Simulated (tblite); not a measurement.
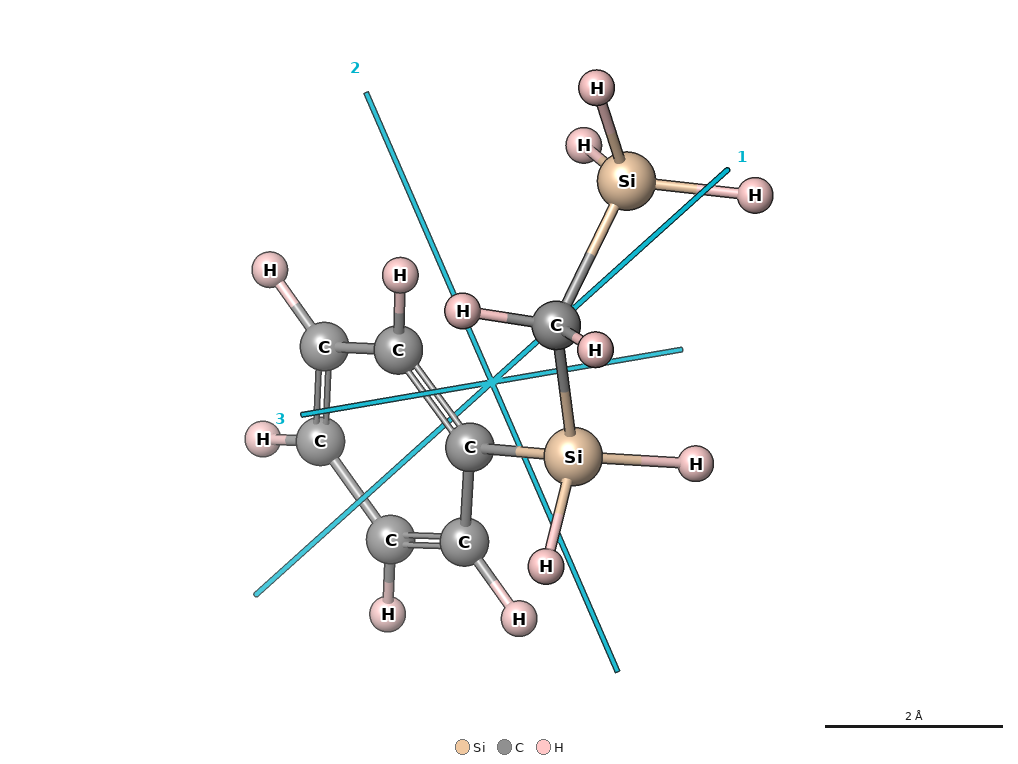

The three principal axes of inertia are drawn and numbered. Depth is shown by fading: the farther an atom, the more it takes the colour of the background. Computed geometry: GFN2-xTB optimisation. A GFN2-xTB frequency run at this geometry shows a minimum. Masses are those of the most abundant isotopes; constants are for the rigid equilibrium geometry.

Q: Which line is the a axis (least moment of inertia), which b and which c?

A: a is line 1, b is line 2, c is line 3; the moments are 213, 819, 974 u Å².

Q: Classify the rotor and give the rotational constants (GHz).

A: An asymmetric top (C1): A = 2.37, B = 0.617, C = 0.519 GHz. Ray's parameter κ is −0.89, close to the prolate limit.

Cost: the GFN2-xTB harmonic vibrations run behind this (21 atoms in its input) took 1.3 s of wall time on one thread of Intel Xeon Platinum 8488C, with a peak memory of 0.18 GiB. The host was shared with other jobs.
